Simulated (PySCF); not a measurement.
# C₆N₆Tc (-2): ligand-field states

What do calculations give for the ligand-field states of C₆N₆Tc (-2)?

Computed with PySCF 2.14.0 and routines of our own; the level stands in each step. Atoms count from 0.

## (1) The system as given

13 atoms, charge -2, states of the metal's open shell are computed; geometry from: model geometry, bond lengths from ionic radii.

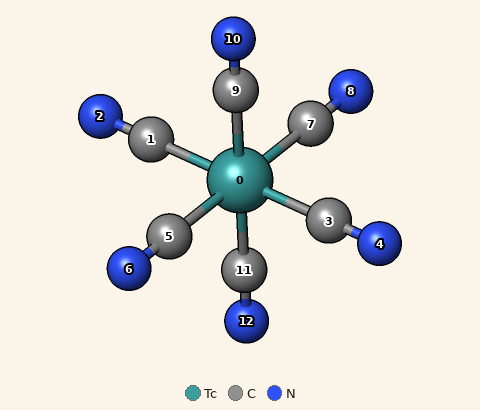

The starting geometry (technetium teal, carbon grey, nitrogen blue); sticks join atoms by distance alone.

## (2) Ligand-field states: state-averaged CASSCF in water

Job settings and geometry (Å):

```
{"job": {"kind": "lf", "basis": {"metal": "x2c-TZVPall", "ligand": "x2c-SVPall"}, "nevpt": true, "solvent": "water"}, "charge": -2, "metal": "Tc", "open_shell": "d3"}
Tc     0.000000     0.000000     0.000000
C      0.000000     0.000000     2.045000
N      0.000000     0.000000     3.210000
C      0.000000     0.000000    -2.045000
N      0.000000     0.000000    -3.210000
C      2.045000     0.000000     0.000000
N      3.210000     0.000000     0.000000
C     -2.045000     0.000000     0.000000
N     -3.210000     0.000000     0.000000
C      0.000000     2.045000     0.000000
N      0.000000     3.210000     0.000000
C     -0.000000    -2.045000     0.000000
N     -0.000000    -3.210000     0.000000
```

Method: state-averaged CASSCF of the metal d shell, SC-NEVPT2 on the averaged canonical orbitals, state-interaction spin-orbit coupling.

The run is started by

```console
$ OMP_NUM_THREADS=1 python lf_run.py task.json out
```

The driver reads the jobs from task.json and runs them one after another.

Output:

```text
basis functions 231, electrons 123, active (3e, 5o)
stage 1: DIIS on the effective Fock matrix, level shift 0.30
cycle   1  E = -4831.8522973010  dE = -4.832e+03  max|g| = 1.648e+00
cycle   2  E = -4834.1834350656  dE = -2.331e+00  max|g| = 8.778e-01
cycle   3  E = -4836.3642379598  dE = -2.181e+00  max|g| = 6.100e-01
cycle   4  E = -4836.7016285739  dE = -3.374e-01  max|g| = 6.891e-02
cycle   5  E = -4836.7225597469  dE = -2.093e-02  max|g| = 2.727e-02
cycle   6  E = -4836.7256614784  dE = -3.102e-03  max|g| = 2.584e-02
cycle   7  E = -4836.7266686819  dE = -1.007e-03  max|g| = 1.103e-02
cycle   8  E = -4836.7269382719  dE = -2.696e-04  max|g| = 3.665e-03
cycle   9  E = -4836.7269880235  dE = -4.975e-05  max|g| = 2.463e-03
cycle  10  E = -4836.7270022393  dE = -1.422e-05  max|g| = 1.861e-03
cycle  11  E = -4836.7270068059  dE = -4.567e-06  max|g| = 1.450e-03
...
cycle  33  E = -4836.7270106610  dE = -6.320e-09  max|g| = 1.191e-04
cycle  34  E = -4836.7270106649  dE = -3.911e-09  max|g| = 1.057e-04
cycle  35  E = -4836.7270106681  dE = -3.151e-09  max|g| = 9.412e-05
cycle  36  E = -4836.7270106708  dE = -2.728e-09  max|g| = 8.251e-05
cycle  37  E = -4836.7270106727  dE = -1.886e-09  max|g| = 7.392e-05
cycle  38  E = -4836.7270106737  dE = -1.067e-09  max|g| = 6.798e-05
cycle  39  E = -4836.7270106743  dE = -5.875e-10  max|g| = 6.446e-05
cycle  40  E = -4836.7270106747  dE = -3.984e-10  max|g| = 6.210e-05
stage 2: quasi-Newton rotations from the point of smallest gradient
cycle  42  E = -4836.7270106753  dE = -6.057e-10  max|g| = 5.875e-05
cycle  43  E = -4836.7270106797  dE = -4.359e-09  max|g| = 5.385e-06
converged average energy = -4836.7270106797

 mult deg   label        CASSCF/cm-1   NEVPT2/cm-1
   4   1   4A2g                0.0           0.0
   2   2   2Eg             13099.7       11111.2
   2   3   2T1g            13567.7       11513.5
   2   3   2T2g            21775.0       17963.2
   4   3   4T2g            53852.5       57889.4
   4   3   4T1g            60526.7       62453.1
   2   3   2T2g            63607.1       65683.9
   2   1   2A1g            63481.1       66314.7
   2   3   2T1g            65393.5       67251.5
   2   2   2Eg             67172.3       68909.3
   2   3   2T1g            68644.9       69272.2
   2   3   2T2g            72833.4       72203.5
   2   1   2A2g            75315.5       74210.9
   2   2   2Eg             85140.6       81464.0
   4   3   4T1g           109381.1      116317.8
   2   3   2T1g           117228.3      122631.4
   2   3   2T2g           118574.9      123066.5
   2   3   2T1g           122299.9      125649.2
   2   3   2T2g           134038.2      132783.2
   2   2   2Eg            174500.3      180888.3

spin-orbit levels / cm-1
      0.00  x4  4A2g 1.00
  11094.38  x4  2Eg 0.99
  11445.44  x4  2T1g 0.99
  11593.81  x2  2T1g 1.00
  18089.08  x4  2T2g 0.98
  18137.18  x2  2T2g 1.00
  57598.44  x2  4T2g 1.00
  57770.70  x4  4T2g 0.99
  58056.34  x4  4T2g 0.98
  58122.25  x2  4T2g 0.99
  62217.33  x2  4T1g 0.98
  62420.59  x4  4T1g 0.98
  62639.14  x2  4T1g 0.99
  62683.93  x4  4T1g 0.98
  65587.48  x2  2T2g 0.99
  65725.35  x4  2T2g 0.96
  66336.08  x2  2A1g 0.84 2T1g 0.13
  66962.11  x2  2T1g 0.85 2A1g 0.14
  67537.64  x4  2T1g 0.99
  69029.85  x4  2Eg 0.95 2T1g 0.03
```

It took 70 s on 1 thread of Arm Neoverse V1, shared host; peak memory 0.7 GiB.

Warnings kept with the result: an active orbital is not mainly the metal shell.

An active orbital is only 71 % metal, under the run's own bar for a metal shell, so levels, ζ, ground spin and magnetism of this run may not be those of the metal's shell and are not read here.

## (3) Ligand-field states: state-averaged CASSCF (bond length × 0.92) in water

Job settings and geometry (Å):

```
{"job": {"kind": "lf", "basis": {"metal": "x2c-TZVPall", "ligand": "x2c-SVPall"}, "nevpt": true, "solvent": "water", "reuse": true}, "charge": -2, "metal": "Tc", "open_shell": "d3"}
Tc     0.000000     0.000000     0.000000
C      0.000000     0.000000     1.881400
N      0.000000     0.000000     3.046400
C      0.000000     0.000000    -1.881400
N      0.000000     0.000000    -3.046400
C      1.881400     0.000000     0.000000
N      3.046400     0.000000     0.000000
C     -1.881400     0.000000     0.000000
N     -3.046400     0.000000     0.000000
C      0.000000     1.881400     0.000000
N      0.000000     3.046400     0.000000
C     -0.000000    -1.881400     0.000000
N     -0.000000    -3.046400     0.000000
```

Level: state-averaged CASSCF of the metal d shell, SC-NEVPT2 on the averaged canonical orbitals, state-interaction spin-orbit coupling.

Output:

```text
basis functions 231, electrons 123, active (3e, 5o)
start from the orbitals of the previous structure
stage 1: DIIS on the effective Fock matrix, level shift 0.30
cycle   1  E = -4803.1012649488  dE = -4.803e+03  max|g| = 3.127e+01
cycle   2  E = -4831.5232949486  dE = -2.842e+01  max|g| = 1.778e+00
cycle   3  E = -4835.0309178781  dE = -3.508e+00  max|g| = 1.015e+00
cycle   4  E = -4834.2941745845  dE =  7.367e-01  max|g| = 4.393e-01
cycle   5  E = -4834.4809154530  dE = -1.867e-01  max|g| = 2.138e-01
cycle   6  E = -4834.5733507458  dE = -9.244e-02  max|g| = 9.356e-02
cycle   7  E = -4834.6133847763  dE = -4.003e-02  max|g| = 7.147e-02
cycle   8  E = -4834.6329445952  dE = -1.956e-02  max|g| = 9.730e-02
cycle   9  E = -4834.6387288579  dE = -5.784e-03  max|g| = 1.360e-01
cycle  10  E = -4834.6177797507  dE =  2.095e-02  max|g| = 1.894e-01
cycle  11  E = -4834.6109297124  dE =  6.850e-03  max|g| = 2.066e-01
cycle  12  E = -4834.5912757325  dE =  1.965e-02  max|g| = 2.376e-01
cycle  13  E = -4834.5296447675  dE =  6.163e-02  max|g| = 2.790e-01
cycle  14  E = -4834.5363857122  dE = -6.741e-03  max|g| = 2.835e-01
cycle  15  E = -4834.5531654144  dE = -1.678e-02  max|g| = 2.530e-01
stage 2: quasi-Newton rotations from the point of smallest gradient
cycle  17  E = -4834.7061707374  dE = -9.279e-02  max|g| = 2.670e-01
cycle  18  E = -4835.0577480008  dE = -3.516e-01  max|g| = 6.597e-01
cycle  20  E = -4835.5299055916  dE = -4.722e-01  max|g| = 7.939e-01
cycle  21  E = -4836.0406499192  dE = -5.107e-01  max|g| = 7.160e-01
cycle  23  E = -4836.3795917317  dE = -3.389e-01  max|g| = 1.976e-01
cycle  24  E = -4836.3967851071  dE = -1.719e-02  max|g| = 2.476e-01
cycle  26  E = -4836.4416805874  dE = -4.490e-02  max|g| = 7.112e-02
cycle  27  E = -4836.4478491462  dE = -6.169e-03  max|g| = 5.959e-02
cycle  28  E = -4836.4515396892  dE = -3.691e-03  max|g| = 2.314e-02
cycle  29  E = -4836.4518501688  dE = -3.105e-04  max|g| = 8.092e-03
cycle  30  E = -4836.4520009047  dE = -1.507e-04  max|g| = 6.918e-04
cycle  31  E = -4836.4520025837  dE = -1.679e-06  max|g| = 2.606e-04
cycle  32  E = -4836.4520028289  dE = -2.452e-07  max|g| = 3.867e-05
cycle  33  E = -4836.4520028326  dE = -3.733e-09  max|g| = 1.094e-05
cycle  34  E = -4836.4520028331  dE = -4.384e-10  max|g| = 2.782e-06
converged average energy = -4836.4520028331

 mult deg   label        CASSCF/cm-1   NEVPT2/cm-1
   4   1   4A2g                0.0           0.0
   2   2   2Eg             10664.6        8748.6
   2   3   2T1g            11500.8        9371.0
   2   3   2T2g            18392.0       14378.3
   4   3   4T2g            73996.2       75301.6
   4   3   4T1g            79841.6       78913.4
   2   3   2T2g            81652.0       81121.9
   2   1   2A1g            81968.6       82104.3
   2   3   2T1g            83319.9       82541.6
   2   3   2T1g            86076.1       83890.1
   2   2   2Eg             85077.8       84098.4
   2   3   2T2g            89409.9       86273.2
   2   1   2A2g            92365.7       88200.6
   2   2   2Eg            100140.8       93529.3
   4   3   4T1g           148817.6      150777.1
   2   3   2T1g           155119.2      155558.9
   2   3   2T2g           156516.4      156052.2
   2   3   2T1g           159551.8      157971.5
   2   3   2T2g           169848.2      162580.2
   2   2   2Eg            231494.9      228400.2

spin-orbit levels / cm-1
      0.00  x4  4A2g 1.00
   8736.74  x4  2Eg 0.99
   9320.78  x4  2T1g 0.98
   9427.82  x2  2T1g 1.00
  14484.34  x2  2T2g 1.00
  14522.00  x4  2T2g 0.98
  75043.90  x2  4T2g 1.00
  75190.51  x4  4T2g 0.99
  75436.23  x4  4T2g 0.98
  75495.29  x2  4T2g 0.99
  78672.26  x2  4T1g 0.98
  78857.28  x4  4T1g 0.98
  79079.92  x2  4T1g 0.98
  79122.33  x4  4T1g 0.98
  81031.39  x2  2T2g 0.98
  81156.29  x4  2T2g 0.96
  82031.37  x2  2A1g 0.57 2T1g 0.39 2T1g 0.03
  82395.91  x2  2T1g 0.58 2A1g 0.41
  82763.39  x4  2T1g 0.98
  83980.29  x4  2T1g 0.96
```

Wall time 51 s (1 thread of Arm Neoverse V1, shared host); peak memory 0.7 GiB.

Warnings kept with the result: an active orbital is not mainly the metal shell.

An active orbital is only 69 % metal, under the run's own bar for a metal shell, so levels, ζ, ground spin and magnetism of this run may not be those of the metal's shell and are not read here.

## (4) Ligand-field states: state-averaged CASSCF (bond length × 0.95) in water

Job settings and geometry (Å):

```
{"job": {"kind": "lf", "basis": {"metal": "x2c-TZVPall", "ligand": "x2c-SVPall"}, "nevpt": true, "solvent": "water", "reuse": true}, "charge": -2, "metal": "Tc", "open_shell": "d3"}
Tc     0.000000     0.000000     0.000000
C      0.000000     0.000000     1.942700
N      0.000000     0.000000     3.107700
C      0.000000     0.000000    -1.942700
N      0.000000     0.000000    -3.107700
C      1.942700     0.000000     0.000000
N      3.107700     0.000000     0.000000
C     -1.942700     0.000000     0.000000
N     -3.107700     0.000000     0.000000
C      0.000000     1.942700     0.000000
N      0.000000     3.107700     0.000000
C     -0.000000    -1.942700     0.000000
N     -0.000000    -3.107700     0.000000
```

Method: state-averaged CASSCF of the metal d shell, SC-NEVPT2 on the averaged canonical orbitals, state-interaction spin-orbit coupling.

Output:

```text
basis functions 231, electrons 123, active (3e, 5o)
start from the orbitals of the previous structure
stage 1: DIIS on the effective Fock matrix, level shift 0.30
cycle   1  E = -4820.6512315021  dE = -4.821e+03  max|g| = 2.390e+01
cycle   2  E = -4833.9908133761  dE = -1.334e+01  max|g| = 8.175e-01
cycle   3  E = -4835.9292924649  dE = -1.938e+00  max|g| = 8.423e-01
cycle   4  E = -4834.6444691711  dE =  1.285e+00  max|g| = 3.067e-01
cycle   5  E = -4834.8041563941  dE = -1.597e-01  max|g| = 2.184e-01
cycle   6  E = -4834.8332564609  dE = -2.910e-02  max|g| = 1.474e-01
cycle   7  E = -4834.8858582295  dE = -5.260e-02  max|g| = 1.183e-01
cycle   8  E = -4834.8932755455  dE = -7.417e-03  max|g| = 6.156e-02
cycle   9  E = -4834.9097654835  dE = -1.649e-02  max|g| = 6.581e-02
cycle  10  E = -4834.9157365692  dE = -5.971e-03  max|g| = 5.138e-02
cycle  11  E = -4834.9603540538  dE = -4.462e-02  max|g| = 1.753e-01
cycle  12  E = -4835.3472617570  dE = -3.869e-01  max|g| = 4.140e-01
cycle  13  E = -4835.6633736759  dE = -3.161e-01  max|g| = 2.939e-01
cycle  14  E = -4836.1767282409  dE = -5.134e-01  max|g| = 2.892e-01
cycle  15  E = -4836.3448331971  dE = -1.681e-01  max|g| = 2.575e-01
stage 2: quasi-Newton rotations from the point of smallest gradient
cycle  17  E = -4835.0173108375  dE = -1.016e-01  max|g| = 3.680e-01
cycle  18  E = -4835.3599231608  dE = -3.426e-01  max|g| = 7.186e-01
cycle  19  E = -4835.8398116119  dE = -4.799e-01  max|g| = 7.913e-01
cycle  21  E = -4836.2898009168  dE = -4.500e-01  max|g| = 3.722e-01
cycle  22  E = -4836.5618626987  dE = -2.721e-01  max|g| = 7.411e-02
cycle  24  E = -4836.5773761089  dE = -1.551e-02  max|g| = 7.309e-02
cycle  25  E = -4836.5823979363  dE = -5.022e-03  max|g| = 1.431e-02
cycle  26  E = -4836.5825967118  dE = -1.988e-04  max|g| = 4.336e-03
cycle  27  E = -4836.5826086809  dE = -1.197e-05  max|g| = 3.406e-03
cycle  28  E = -4836.5826365737  dE = -2.789e-05  max|g| = 7.345e-04
cycle  29  E = -4836.5826367965  dE = -2.228e-07  max|g| = 1.469e-04
cycle  30  E = -4836.5826368432  dE = -4.667e-08  max|g| = 6.255e-05
cycle  31  E = -4836.5826368506  dE = -7.454e-09  max|g| = 2.208e-05
cycle  32  E = -4836.5826368522  dE = -1.598e-09  max|g| = 6.909e-06
converged average energy = -4836.5826368522

 mult deg   label        CASSCF/cm-1   NEVPT2/cm-1
   4   1   4A2g                0.0           0.0
   2   2   2Eg             11722.4        9765.2
   2   3   2T1g            12353.0       10271.2
   2   3   2T2g            19850.7       15905.9
   4   3   4T2g            65805.2       68592.9
   4   3   4T1g            72056.3       72656.1
   2   3   2T2g            74401.1       75295.2
   2   1   2A1g            74443.4       76042.8
   2   3   2T1g            76096.9       76736.5
   2   2   2Eg             77813.7       78303.3
   2   3   2T1g            79107.3       78422.8
   2   3   2T2g            82767.7       81000.5
   2   1   2A2g            85521.0       82977.6
   2   2   2Eg             94167.1       89077.9
   4   3   4T1g           132678.0      137476.5
   2   3   2T1g           139692.3      142956.3
   2   3   2T2g           141156.8      143491.9
   2   3   2T1g           144467.7      145712.4
   2   3   2T2g           155509.8      151689.6
   2   2   2Eg            208239.4      211576.5

spin-orbit levels / cm-1
      0.00  x4  4A2g 1.00
   9751.55  x2  2Eg 0.99
   9751.58  x2  2Eg 0.99
  10215.19  x2  2T1g 0.98
  10215.22  x2  2T1g 0.98
  10336.44  x2  2T1g 1.00
  16036.21  x2  2T2g 1.00
  16044.16  x2  2T2g 0.98
  16044.20  x2  2T2g 0.98
  68320.68  x2  4T2g 1.00
  68478.33  x4  4T2g 0.99
  68741.40  x4  4T2g 0.98
  68802.70  x2  4T2g 0.99
  72411.62  x2  4T1g 0.98
  72606.75  x2  4T1g 0.98
  72606.76  x2  4T1g 0.98
  72832.67  x2  4T1g 0.99
  72874.93  x4  4T1g 0.98
  75202.14  x2  2T2g 0.98
  75330.49  x4  2T2g 0.96
  76035.59  x2  2A1g 0.77 2T1g 0.20
  76508.91  x2  2T1g 0.78 2A1g 0.21
  76984.05  x4  2T1g 0.99
  78412.25  x2  2Eg 0.88 2T1g 0.09
```

Run time: 51 s. Hardware: 1 thread of Arm Neoverse V1, shared host; peak memory 0.68 GiB.

Warnings kept with the result: an active orbital is not mainly the metal shell.

An active orbital is only 70 % metal, under the run's own bar for a metal shell, so levels, ζ, ground spin and magnetism of this run may not be those of the metal's shell and are not read here.

## (5) Ligand-field states: state-averaged CASSCF (bond length × 0.98) in water

Job settings and geometry (Å):

```
{"job": {"kind": "lf", "basis": {"metal": "x2c-TZVPall", "ligand": "x2c-SVPall"}, "nevpt": true, "solvent": "water", "reuse": true}, "charge": -2, "metal": "Tc", "open_shell": "d3"}
Tc     0.000000     0.000000     0.000000
C      0.000000     0.000000     2.004100
N      0.000000     0.000000     3.169100
C      0.000000     0.000000    -2.004100
N      0.000000     0.000000    -3.169100
C      2.004100     0.000000     0.000000
N      3.169100     0.000000     0.000000
C     -2.004100     0.000000     0.000000
N     -3.169100     0.000000     0.000000
C      0.000000     2.004100     0.000000
N      0.000000     3.169100     0.000000
C     -0.000000    -2.004100     0.000000
N     -0.000000    -3.169100     0.000000
```

Level: state-averaged CASSCF of the metal d shell, SC-NEVPT2 on the averaged canonical orbitals, state-interaction spin-orbit coupling.

Output:

```text
basis functions 231, electrons 123, active (3e, 5o)
start from the orbitals of the previous structure
stage 1: DIIS on the effective Fock matrix, level shift 0.30
cycle   1  E = -4824.2135258927  dE = -4.824e+03  max|g| = 2.168e+01
cycle   2  E = -4834.4437385915  dE = -1.023e+01  max|g| = 6.628e-01
cycle   3  E = -4836.1702379338  dE = -1.726e+00  max|g| = 7.360e-01
cycle   4  E = -4834.8558752325  dE =  1.314e+00  max|g| = 3.185e-01
cycle   5  E = -4835.0259845951  dE = -1.701e-01  max|g| = 2.305e-01
cycle   6  E = -4835.0514966650  dE = -2.551e-02  max|g| = 1.128e-01
cycle   7  E = -4835.1005262052  dE = -4.903e-02  max|g| = 8.748e-02
cycle   8  E = -4835.1040651237  dE = -3.539e-03  max|g| = 5.927e-02
cycle   9  E = -4835.1264090928  dE = -2.234e-02  max|g| = 8.407e-02
cycle  10  E = -4835.2619507808  dE = -1.355e-01  max|g| = 3.244e-01
cycle  11  E = -4835.6059511660  dE = -3.440e-01  max|g| = 3.502e-01
cycle  12  E = -4835.9140200792  dE = -3.081e-01  max|g| = 4.428e-01
cycle  13  E = -4836.3990701514  dE = -4.851e-01  max|g| = 3.262e-01
cycle  14  E = -4836.5185375398  dE = -1.195e-01  max|g| = 2.380e-01
cycle  15  E = -4836.5430803172  dE = -2.454e-02  max|g| = 2.552e-01
stage 2: quasi-Newton rotations from the point of smallest gradient
cycle  17  E = -4835.1971970701  dE = -9.313e-02  max|g| = 3.007e-01
cycle  18  E = -4835.5470269193  dE = -3.498e-01  max|g| = 6.363e-01
cycle  19  E = -4836.0556636826  dE = -5.086e-01  max|g| = 6.926e-01
cycle  21  E = -4836.4397789648  dE = -3.841e-01  max|g| = 3.331e-01
cycle  22  E = -4836.6616953057  dE = -2.219e-01  max|g| = 7.531e-02
cycle  24  E = -4836.6731576940  dE = -1.146e-02  max|g| = 8.934e-02
cycle  25  E = -4836.6787080424  dE = -5.550e-03  max|g| = 1.799e-02
cycle  26  E = -4836.6788254052  dE = -1.174e-04  max|g| = 1.016e-02
cycle  27  E = -4836.6790468055  dE = -2.214e-04  max|g| = 4.520e-03
cycle  28  E = -4836.6790503682  dE = -3.563e-06  max|g| = 1.232e-03
cycle  29  E = -4836.6790508197  dE = -4.515e-07  max|g| = 2.152e-04
cycle  30  E = -4836.6790509126  dE = -9.289e-08  max|g| = 6.647e-05
cycle  31  E = -4836.6790509218  dE = -9.218e-09  max|g| = 3.360e-05
cycle  32  E = -4836.6790509234  dE = -1.563e-09  max|g| = 3.949e-06
converged average energy = -4836.6790509234

 mult deg   label        CASSCF/cm-1   NEVPT2/cm-1
   4   1   4A2g                0.0           0.0
   2   2   2Eg             12601.9       10626.7
   2   3   2T1g            13114.6       11057.4
   2   3   2T2g            21080.4       17218.6
   4   3   4T2g            58362.8       62019.9
   4   3   4T1g            64896.3       66421.3
   2   3   2T2g            67704.5       69425.1
   2   1   2A1g            67617.3       70071.0
   2   3   2T1g            69451.5       70936.5
   2   2   2Eg             71193.8       72546.3
   2   3   2T1g            72625.5       72848.0
   2   3   2T2g            76606.0       75640.5
   2   1   2A2g            79189.1       77634.8
   2   2   2Eg             88583.0       84451.4
   4   3   4T1g           118137.8      124456.7
   2   3   2T1g           125695.4      130485.6
   2   3   2T2g           127105.6      130987.0
   2   3   2T1g           130671.4      133433.6
   2   3   2T2g           142184.6      140189.6
   2   2   2Eg            187187.0      192738.4

spin-orbit levels / cm-1
      0.00  x4  4A2g 1.00
  10611.15  x2  2Eg 0.99
  10611.18  x2  2Eg 0.99
  10994.49  x2  2T1g 0.99
  10994.50  x2  2T1g 0.99
  11131.48  x2  2T1g 1.00
  17349.84  x2  2T2g 0.98
  17349.88  x2  2T2g 0.98
  17374.69  x2  2T2g 1.00
  61735.65  x2  4T2g 1.00
  61902.58  x4  4T2g 0.99
  62180.09  x4  4T2g 0.98
  62244.01  x2  4T2g 0.99
  66179.89  x2  4T1g 0.98
  66381.10  x4  4T1g 0.98
  66604.33  x2  4T1g 0.99
  66647.82  x4  4T1g 0.98
  69329.92  x2  2T2g 0.98
  69463.49  x4  2T2g 0.96
  70086.53  x2  2A1g 0.83 2T1g 0.15
  70666.17  x2  2T1g 0.84 2A1g 0.15
  71207.84  x4  2T1g 0.99
  72664.81  x4  2Eg 0.95
```

Wall time 47 s (1 thread of Arm Neoverse V1, shared host); peak memory 0.69 GiB.

Warnings kept with the result: an active orbital is not mainly the metal shell.

An active orbital is only 70 % metal, under the run's own bar for a metal shell, so levels, ζ, ground spin and magnetism of this run may not be those of the metal's shell and are not read here.

[end of part 1 of 2]
